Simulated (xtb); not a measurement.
# C2H10GeN+ (SMILES C[NH+](C)[GeH3]) at GFN2-xTB

Aim: the vertical singlet–triplet gap of C2H10GeN+ at GFN2-xTB, from 2 runs. 

Program for the calculation: xtb 6.7.1.

3 further runs of the same task are left out: 3 set aside as unsound or not needed.

## (1) Starting point

C2H10GeN+: 14 atoms, total charge +1, spin state singlet. As SMILES, `C[NH+](C)[GeH3]`. Geometry: a GFN2-xTB relaxation, a rough one for these elements and not checked as a minimum.

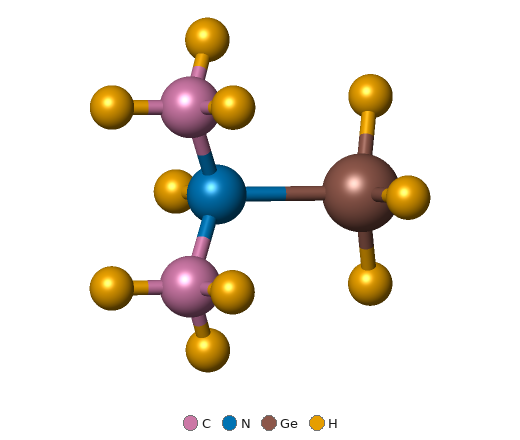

Viewed from a chosen angle; carbon pink, nitrogen blue, germanium brown, hydrogen amber.

## (2) Energy and gradient at GFN2-xTB

File start.xyz:

```xyz
14
start
C     -0.258640     1.111710    -0.933220
N     -0.411130     0.117020     0.139680
C      0.339650     0.506730     1.342740
Ge     0.126690    -1.726900    -0.491540
H     -0.859700     0.827420    -1.797860
H     -0.572880     2.100040    -0.596900
H      0.787870     1.161860    -1.235680
H     -1.402260     0.088770     0.392350
H      1.404020     0.547130     1.108880
H      0.182790    -0.224300     2.136780
H      0.022890     1.486640     1.700450
H     -0.157250    -2.566550     0.710340
H      1.567030    -1.500740    -0.806860
H     -0.769070    -1.928850    -1.669160
```

Run with:

```console
$ xtb start.xyz -c 1 --grad -P 1 > run.log
```

Output:

```text
* xtb version 6.7.1
[...]
          :  # basis functions                  32          :
[...]
          :  # electrons                        26          :
[...]
          :  Hamiltonian                  GFN2-xTB          :
[...]
          :  net charge                          1          :
          :  unpaired electrons                  0          :
[...]
   *** convergence criteria satisfied after 11 iterations ***
[...]
         ::                     SUMMARY                     ::
         :::::::::::::::::::::::::::::::::::::::::::::::::::::
         :: total energy             -13.802660564746 Eh    ::
         :: gradient norm              0.000494396961 Eh/a0 ::
         :: HOMO-LUMO gap              6.607841094441 eV    ::
         ::.................................................::
         :: SCC energy               -13.961667458939 Eh    ::
         :: -> isotropic ES            0.085886545443 Eh    ::
         :: -> anisotropic ES         -0.006314412427 Eh    ::
         :: -> anisotropic XC          0.009612050694 Eh    ::
         :: -> dispersion             -0.006390388092 Eh    ::
         :: repulsion energy           0.159006894193 Eh    ::
         :: add. restraining           0.000000000000 Eh    ::
         :: total charge               1.000000000000 e     ::
         :::::::::::::::::::::::::::::::::::::::::::::::::::::
[...]
        13        2.0000           -0.6264051             -17.0453 (HOMO)
        14                         -0.3835714             -10.4375 (LUMO)
[...]
     #   Z          covCN         q      C6AA      α(0)
     1   6 C        3.715    -0.082    22.188     6.730
     2   7 N        3.469    -0.060    22.387     7.027
     3   6 C        3.715    -0.081    22.186     6.729
     4  32 Ge       3.665     0.152   168.909    23.343
     5   1 H        0.924     0.098     1.806     2.102
     6   1 H        0.924     0.098     1.805     2.101
     7   1 H        0.924     0.101     1.772     2.082
     8   1 H        0.860     0.216     1.030     1.590
     9   1 H        0.924     0.101     1.772     2.082
    10   1 H        0.924     0.098     1.806     2.102
    11   1 H        0.925     0.098     1.806     2.102
    12   1 H        0.939     0.088     1.896     2.153
    13   1 H        0.940     0.086     1.915     2.164
    14   1 H        0.939     0.087     1.904     2.157
[...]
     #   Z sym  total        # sym  WBO       # sym  WBO       # sym  WBO
 ---------------------------------------------------------------------------
     1   6 C    3.935 --     2 N    0.980     6 H    0.973     7 H    0.969
                             5 H    0.967
     2   7 N    3.668 --     3 C    0.980     1 C    0.980     8 H    0.924
                             4 Ge   0.690
     3   6 C    3.935 --     2 N    0.980    11 H    0.973     9 H    0.969
                            10 H    0.967
     4  32 Ge   3.282 --    13 H    0.826    14 H    0.824    12 H    0.824
                             2 N    0.690
     5   1 H    0.990 --     1 C    0.967
     6   1 H    0.990 --     1 C    0.973
     7   1 H    0.990 --     1 C    0.969
     8   1 H    0.953 --     2 N    0.924
     9   1 H    0.990 --     3 C    0.969
[...]
molecular dipole:
                 x           y           z       tot (Debye)
 q only:       -0.206      -0.609      -0.106
   full:       -0.413      -0.574      -0.040       1.801
molecular quadrupole (traceless):
[...]
          | TOTAL ENERGY              -13.802660564746 Eh   |
          | GRADIENT NORM               0.000494396961 Eh/α |
          | HOMO-LUMO GAP               6.607841094441 eV   |
           -------------------------------------------------
[...]
```

Standard error:

```text
normal termination of xtb
```

It took 0.052 s on 1 thread of Intel Xeon Platinum 8259CL at 2.50GHz (Skylake/Cascade Lake), shared host.

## (3) The triplet

File .CHRG:

```
1
```

File .UHF:

```
2
```

File coord:

```
$coord
     -0.488758764873      2.100827430008     -1.763530214023  c
     -0.776923101617      0.221135751104      0.263956945088  n
      0.641845478229      0.957580919132      2.537410856580  c
      0.239409402729     -3.263368044616     -0.928875979299  ge
     -1.624597549341      1.563597190038     -3.397463010420  h
     -1.082586302276      3.968500450759     -1.127977523789  h
      1.488858521809      2.195597195158     -2.335096777678  h
     -2.649887355518      0.167750988083      0.741434044997  h
      2.653213273497      1.033925854566      2.095479505075  h
      0.345423038320     -0.423865569754      4.037928988578  h
      0.043255830993      2.809342445914      3.213384788620  h
     -0.297159433097     -4.850076585158      1.342348055367  h
      2.961257529072     -2.835987584271     -1.524744420916  h
     -1.453331670666     -3.644998235484     -3.154255258180  h
$end
```

Run with:

```console
$ xtb coord --grad --gfn 2 -P 1 > run.log 2> xtb.err
```

Output, cut to the lines that bear on the results:

```text
* xtb version 6.7.1
[...]
          :  # basis functions                  32          :
[...]
          :  # electrons                        26          :
[...]
          :  Hamiltonian                  GFN2-xTB          :
[...]
          :  net charge                          1          :
          :  unpaired electrons                  2          :
[...]
   *** convergence criteria satisfied after 24 iterations ***
[...]
         ::                     SUMMARY                     ::
         :::::::::::::::::::::::::::::::::::::::::::::::::::::
         :: total energy             -13.548238218106 Eh    ::
         :: gradient norm              0.137308066608 Eh/a0 ::
         :: HOMO-LUMO gap              2.083206921613 eV    ::
         ::.................................................::
         :: SCC energy               -13.707245112295 Eh    ::
         :: -> isotropic ES            0.087461556688 Eh    ::
         :: -> anisotropic ES         -0.005922630684 Eh    ::
         :: -> anisotropic XC          0.011660252649 Eh    ::
         :: -> dispersion             -0.006228290470 Eh    ::
         :: repulsion energy           0.159006894189 Eh    ::
         :: add. restraining           0.000000000000 Eh    ::
         :: total charge               0.999999999997 e     ::
         :::::::::::::::::::::::::::::::::::::::::::::::::::::
[...]
        14        1.0000           -0.3541938              -9.6381 (HOMO)
        15                         -0.2776374              -7.5549 (LUMO)
[...]
molecular dipole:
                 x           y           z       tot (Debye)
 q only:       -0.142      -0.847      -0.192
   full:       -0.543       0.131       0.173       1.487
molecular quadrupole (traceless):
[...]
          | TOTAL ENERGY              -13.548238218106 Eh   |
          | GRADIENT NORM               0.137308066608 Eh/α |
          | HOMO-LUMO GAP               2.083206921613 eV   |
           -------------------------------------------------
[...]
```

Standard error:

```text
normal termination of xtb
```

Wall time 0.056 s (1 thread of Intel Xeon Platinum 8259CL at 2.50GHz (Skylake/Cascade Lake), shared host).

## (4) Outcome

At GFN2-xTB:

| quantity | value |
| --- | --- |
| singlet: total energy | -13.80266 Eh |
| singlet: HOMO energy | -17.05 eV |
| singlet: LUMO energy | -10.44 eV |
| singlet: HOMO–LUMO gap | 6.61 eV |
| singlet: dispersion energy | -16.78 kJ/mol |
| singlet: largest force on an atom | 0.012 eV/Å |
| singlet: mean polarisability (D4 model) | 64.5 bohr³ |
| triplet: total energy | -13.54824 Eh |
| triplet: HOMO energy (partly filled) | -9.64 eV |
| triplet: LUMO energy | -7.55 eV |
| triplet: dispersion energy | -16.35 kJ/mol |
| triplet: largest force on an atom | 5.735 eV/Å |
| triplet: mean polarisability (D4 model) | 63.9 bohr³ |
| vertical energy of the triplet above the singlet | 6.923 eV |

What this shows: The method runs without spin polarisation, so open shells lack the exchange term that lowers high spin: such gaps come out too high and can have the wrong sign. At this shape the triplet lies 6.92 eV (668 kJ/mol) above the singlet. Mulliken charges (singlet) run from -0.08 on C1 to +0.22 on H8. Mulliken charges (triplet) run from -0.08 on N2 to +0.20 on H8.
